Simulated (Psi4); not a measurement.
# doublet C4H10S+: levels of theory compared

Wanted: a comparison of 3 runs (U-revPBE/6-31G*, UBLYP/6-31G*, USVWN5/6-31G*) of doublet C4H10S+. 

The results are computed with Psi4 1.11.

**1. The molecule**

The species is C4H10S+ (15 atoms), typed as a doublet with charge +1. As SMILES of the parent species, `CC(C)CS`. Geometry: relaxed at PBE0-D4/def2-TZVP. That shape belongs to the parent species and isn't relaxed for this state.

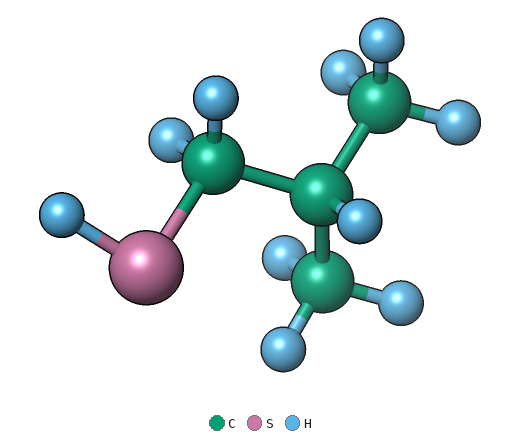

The structure, seen from a chosen angle (carbon teal, sulfur pink, hydrogen blue).

**2. Energy and forces at U-revPBE/6-31G(d) (spherical functions) (run 1)**

File job.inp:

```
memory 1600 MB

molecule mol {
  1 2
  C
  C 1 r2
  C 2 r3 1 a3
  C 2 r4 1 a4 3 d4
  S 4 r5 2 a5 1 d5
  H 1 r6 2 a6 3 d6
  H 1 r7 6 a7 2 d7
  H 1 r8 6 a8 7 d8
  H 2 r9 1 a9 6 d9
  H 3 r10 2 a10 9 d10
  H 3 r11 10 a11 2 d11
  H 3 r12 10 a12 11 d12
  H 4 r13 2 a13 9 d13
  H 4 r14 13 a14 2 d14
  H 5 r15 4 a15 13 d15

  r2 = 1.521594
  r3 = 1.522477
  a3 = 110.89703
  r4 = 1.523606
  a4 = 112.12113
  d4 = 122.61412
  r5 = 1.818411
  a5 = 110.7103
  d5 = 63.22245
  r6 = 1.091738
  a6 = 112.00355
  d6 = 178.36156
  r7 = 1.09472
  a7 = 107.65769
  d7 = -121.70345
  r8 = 1.092487
  a8 = 107.96502
  d8 = -116.1536
  r9 = 1.097133
  a9 = 108.45936
  d9 = 59.58608
  r10 = 1.092869
  a10 = 111.59598
  d10 = -58.93486
  r11 = 1.094548
  a11 = 107.90341
  d11 = 121.94072
  r12 = 1.092492
  a12 = 107.93406
  d12 = 116.02732
  r13 = 1.091461
  a13 = 109.74459
  d13 = 63.94022
  r14 = 1.093577
  a14 = 108.54688
  d14 = -119.99476
  r15 = 1.341491
  a15 = 96.7205
  d15 = 53.45594
  symmetry c1
}

set {
  basis 6-31G*
  reference uks
  puream true
  e_convergence 1e-09
  d_convergence 1e-08
  scf_type pk
  dft_radial_points 99
  dft_spherical_points 590
  maxiter 200
}

E, wfn = gradient('revpbe', return_wfn=True)
oeprop(wfn, 'MULLIKEN_CHARGES', 'MAYER_INDICES', 'QUADRUPOLE', title='REVPBE')
```

Started as:

```
$ psi4 -i job.inp -o job.out -n 1
```

job.out:

```text
Psi4 1.11 release

gradient() will perform analytic gradient computation.

   => Loading Basis Set <=

    Name: 6-31G*
    Role: ORBITAL
    Keyword: BASIS

         ---------------------------------------------------------
                                   SCF
                              UKS Reference
                        1 Threads,   1525 MiB Core
         ---------------------------------------------------------

  ==> Geometry <==

    Molecular point group: c1
    Full point group: C1

    Geometry (in Angstrom), charge = 1, multiplicity = 2:

[... 139 lines left out ...]
   @UKS iter   3:  -556.05554963556324   -4.71861e+00   4.36694e-03 ADIIS/DIIS
[... 6 lines left out ...]
   @UKS iter  10:  -556.16151183267050   -1.71044e-06   5.26952e-06 DIIS
[... 6 lines left out ...]
  Energy and wave function converged.
[... 58 lines left out ...]
  @UKS Final Energy:  -556.16151202861113
[... 9 lines left out ...]
    Total Energy =                       -556.1615120286111278
[... 143 lines left out ...]
 Dipole Z            :          0.9719269           -0.3860696            0.5858573
[... 95 lines left out ...]
                11                  12                  13                  14                  15

    1     0.00004731188764     0.00038866714259     0.00366767307920     0.00180853852708     0.00167619866532
    2    -0.00191391599135    -0.00128573409566    -0.00432467410881    -0.00355446458502     0.00408750812118
    3     0.46271535077953     0.46048073011834     0.00095442144161     0.00337463656074     0.00155633706343
[... 11 lines of this table left out ...]
   15     0.00002676518480     0.00027289895400     0.00019406586749     0.00006943596364     0.00000000000000

  Atomic Valences:

 #  #
 Irrep: 1
      1:    3.772496221372446
      2:    3.854759792481294
      3:    3.781501480489259
      4:    3.685506546659856
      5:    2.190042451641967
      6:    0.918152853083920
      7:    0.920633745682381
      8:    0.916265592136842
      9:    0.902996273701392
     10:    0.920100687262568
     11:    0.921661596880446
     12:    0.917399536986167
     13:    0.875724417984495
     14:    0.879565203744250
     15:    0.920842492877230

    Psi4 run time: 0:02:04.26
```

Run time: 2.1 min. Hardware: 1 thread of Intel Xeon at 2.70GHz, shared host; peak memory 0.9 GiB.

**3. Energy and gradient at UBLYP/6-31G(d) (spherical functions) (run 2)**

File job.py:

```python
import psi4

psi4.set_memory('1600 MB')
psi4.set_num_threads(1)
psi4.set_output_file('run.log', False)

geom = psi4.geometry("""
1 2
C     -1.056000    -0.674500     0.878000
C      0.232300    -0.022700     0.397700
C      1.263900    -1.075300     0.015900
C     -0.002200     0.908500    -0.785200
S     -1.078400     2.294700    -0.308900
H     -1.799000     0.064600     1.183900
H     -1.499300    -1.281100     0.081800
H     -0.862800    -1.330600     1.729900
H      0.643000     0.580300     1.217100
H      2.207500    -0.619700    -0.294600
H      0.900500    -1.693400    -0.811100
H      1.472000    -1.739200     0.858200
H      0.951100     1.311200    -1.132100
H     -0.465300     0.354500    -1.606500
H     -0.981000     2.972600    -1.462400
units angstrom
symmetry c1
""")

psi4.set_options({
    'basis': '6-31G*',
    'reference': 'uks',
    'puream': True,
    'e_convergence': 1e-09,
    'd_convergence': 1e-08,
    'scf_type': 'pk',
    'dft_radial_points': 99,
    'dft_spherical_points': 590,
    'maxiter': 200,
})

result, w = psi4.gradient("blyp", molecule=geom, return_wfn=True)
psi4.oeprop(w, "QUADRUPOLE", "MULLIKEN_CHARGES", "MAYER_INDICES", title="BLYP")
print('gradient / Eh bohr^-1')
print(result.np.round(6))
print(f'energy = {w.energy():.10f} Eh')
```

Started as:

```
$ python job.py
```

run.log:

```text
[ 0.00253091 -0.0115122  -0.01325512]
 [-0.00921367  0.00993177  0.00743904]
 [ 0.00014742  0.00771156 -0.01155731]
[... 10 lines of this table left out ...]
 [ 0.00042008 -0.00928978  0.0118772 ]]

    h
    h
    h

    -----------------------------------------------------------------------

gradient() will perform analytic gradient computation.

   => Loading Basis Set <=

    Name: 6-31G*
    Role: ORBITAL
    Keyword: BASIS

         ---------------------------------------------------------
                                   SCF
                              UKS Reference
                        1 Threads,   1525 MiB Core
         ---------------------------------------------------------

  ==> Geometry <==

    Molecular point group: c1
    Full point group: C1

[... 140 lines left out ...]
   @UKS iter   2:  -550.86722599633219    4.72462e+00   2.62355e-02 ADIIS/DIIS
[... 6 lines left out ...]
   @UKS iter   9:  -556.17154295898740   -1.19933e-06   1.25303e-05 DIIS
[... 6 lines left out ...]
  Energy and wave function converged.
[... 58 lines left out ...]
  @UKS Final Energy:  -556.17154385684182
[... 9 lines left out ...]
    Total Energy =                       -556.1715438568418222
[... 143 lines left out ...]
 Dipole Z            :         -1.0362731            0.1922502           -0.8440229
[... 95 lines left out ...]
                11                  12                  13                  14                  15

    1     0.00019445024185     0.00046919081634     0.00367451323326     0.00187362628794     0.00178737982950
    2    -0.00186074441845    -0.00081376798618    -0.00361948998248    -0.00305422013168     0.00414262346977
    3     0.46708155146036     0.46553287518951     0.00123973135466     0.00373069904553     0.00161429006808
[... 11 lines of this table left out ...]
   15     0.00002763758467     0.00027231674616     0.00015743620160     0.00004609201164     0.00000000000000

  Atomic Valences:

 #  #
 Irrep: 1
      1:    3.825052654294848
      2:    3.908505617104851
      3:    3.834584482990735
      4:    3.733106260517606
      5:    2.213289392941688
      6:    0.927392056492485
      7:    0.930626453521073
      8:    0.927613703693448
      9:    0.917058709391136
     10:    0.929458177688610
     11:    0.931427568770555
     12:    0.928352181664099
     13:    0.892337296714684
     14:    0.896309570057208
     15:    0.925990332803989
```

The script printed:

```text
gradient / Eh bohr^-1
[[-8.0000e-06  1.2929e-02  3.5960e-03]
 [ 2.5310e-03 -1.1512e-02 -1.3255e-02]
 [-9.2140e-03  9.9320e-03  7.4390e-03]
 [ 1.4700e-04  7.7120e-03 -1.1557e-02]
 [ 1.6280e-03  2.0810e-03 -8.2660e-03]
 [ 7.9730e-03 -9.2950e-03 -4.4960e-03]
 [ 3.9060e-03  4.0770e-03  3.4420e-03]
 [ 1.0770e-03  2.0270e-03 -5.2970e-03]
 [-3.0010e-03 -3.0100e-03 -4.7550e-03]
 [-5.9900e-03 -2.7420e-03  7.6600e-04]
 [ 2.0450e-03  4.1060e-03  4.3910e-03]
 [-2.9700e-04  2.1140e-03 -4.8950e-03]
 [-6.5170e-03 -9.5990e-03  9.4570e-03]
 [ 5.2960e-03  4.6600e-04  1.1558e-02]
 [ 4.2000e-04 -9.2900e-03  1.1877e-02]]
energy = -556.1715438568 Eh
```

Wall time 1.8 min (1 thread of Intel Xeon at 2.70GHz, shared host); peak memory 0.89 GiB.

**4. Energy and forces at USVWN5/6-31G(d) (spherical functions) (run 3)**

File calc.in:

```
memory 1.6 GB

molecule system {
  1 2
  C
  C 1 1.521594
  C 2 1.522477 1 110.89703
  C 2 1.523606 1 112.12113 3 122.61412
  S 4 1.818411 2 110.7103 1 63.22245
  H 1 1.091738 2 112.00355 3 178.36156
  H 1 1.09472 6 107.65769 2 -121.70345
  H 1 1.092487 6 107.96502 7 -116.1536
  H 2 1.097133 1 108.45936 6 59.58608
  H 3 1.092869 2 111.59598 9 -58.93486
  H 3 1.094548 10 107.90341 2 121.94072
  H 3 1.092492 10 107.93406 11 116.02732
  H 4 1.091461 2 109.74459 9 63.94022
  H 4 1.093577 13 108.54688 2 -119.99476
  H 5 1.341491 4 96.7205 13 53.45594
  symmetry c1
  no_reorient
  no_com
}

set {
  basis 6-31G*
  reference uks
  puream true
  e_convergence 1e-09
  d_convergence 1e-08
  scf_type pk
  dft_radial_points 99
  dft_spherical_points 590
  maxiter 200
}

energy_value, wavefunction = gradient("scf", dft_functional={"name": "SVWN5", "x_functionals": {"LDA_X": {}}, "c_functionals": {"LDA_C_VWN": {}}}, return_wfn=True)
oeprop(wavefunction, "WIBERG_LOWDIN_INDICES", "MAYER_INDICES", "QUADRUPOLE")
```

Started as:

```
$ psi4 -i calc.in -o calc.out -n 1
```

calc.out:

```text
Psi4 1.11 release

gradient() will perform analytic gradient computation.

   => Loading Basis Set <=

    Name: 6-31G*
    Role: ORBITAL
    Keyword: BASIS

         ---------------------------------------------------------
                                   SCF
                              UKS Reference
                        1 Threads,   1525 MiB Core
         ---------------------------------------------------------

  ==> Geometry <==

    Molecular point group: c1
    Full point group: C1

    Geometry (in Angstrom), charge = 1, multiplicity = 2:

[... 87 lines left out ...]
    Weights Tolerance      =       1.00E-15
[... 54 lines left out ...]
   @UKS iter   5:  -553.36340612339518   -1.43911e-01   1.81160e-03 ADIIS/DIIS
[... 6 lines left out ...]
   @UKS iter  12:  -553.38833878126468   -3.18118e-07   2.42382e-06 DIIS
[... 6 lines left out ...]
  Energy and wave function converged.
[... 58 lines left out ...]
  @UKS Final Energy:  -553.38833883630161
[... 9 lines left out ...]
    Total Energy =                       -553.3883388363016138
[... 143 lines left out ...]
 Dipole Z            :          0.9640752           -0.3860696            0.5780055
[... 189 lines left out ...]
                11                  12                  13                  14                  15

    1     0.00200300105309     0.00230589850483     0.00468365565088     0.00393622051016     0.00178746574403
    2     0.01106199271667     0.01276736064633     0.01095820670004     0.01232369132823     0.00490900896213
    3     0.46416311042543     0.45904481124880     0.00251718848494     0.00513481176307     0.00073417777359
[... 11 lines of this table left out ...]
   15     0.00003735221372     0.00017067817046     0.00102467514372     0.00055323741903     0.00000000000000

  Atomic Valences:

 #  #
 Irrep: 1
      1:    4.048158976533665
      2:    4.367491507038981
      3:    4.039510129521858
      4:    4.202757116361562
      5:    2.617835177724827
      6:    0.990030529572796
      7:    0.991134032668615
      8:    0.985109883549074
      9:    0.990581613073759
     10:    0.990129266867354
     11:    0.991968248143660
     12:    0.986343133728828
     13:    0.968558122614539
     14:    0.970257635057716
     15:    0.987499980971080

    Psi4 run time: 0:01:20.22
```

Run time: 83 s. Hardware: 1 thread of Intel Xeon at 2.70GHz, shared host; peak memory 0.89 GiB.

**5. All runs side by side**

| run | level | energy (Eh) | HOMO energy (eV) | LUMO energy (eV) | ⟨S²⟩ | wall time |
| --- | --- | --- | --- | --- | --- | --- |
| 1 | U-revPBE/6-31G* (spherical functions) | -556.161512 | -12.46 | -12.05 | 0.752 | 2.1 min |
| 2 | UBLYP/6-31G* (spherical functions) | -556.171544 | -12.41 | -12.00 | 0.752 | 1.8 min |
| 3 | USVWN5/6-31G* (spherical functions) | -553.388339 | -12.53 | -12.29 | 0.751 | 83 s |

**6. Summary of results**

```
                                 quantity          value
                      run 3: total energy  -553.38834 Eh
run 3: HOMO energy (highest over α and β)      -12.53 eV
 run 3: LUMO energy (lowest over α and β)      -12.29 eV
                              run 3: ⟨S²⟩          0.751
          run 3: largest force on an atom     1.716 eV/Å
```

**Reading.** Totals of different functionals can't be ranked against each other. All runs together took 5.3 min, the longest 2.1 min.
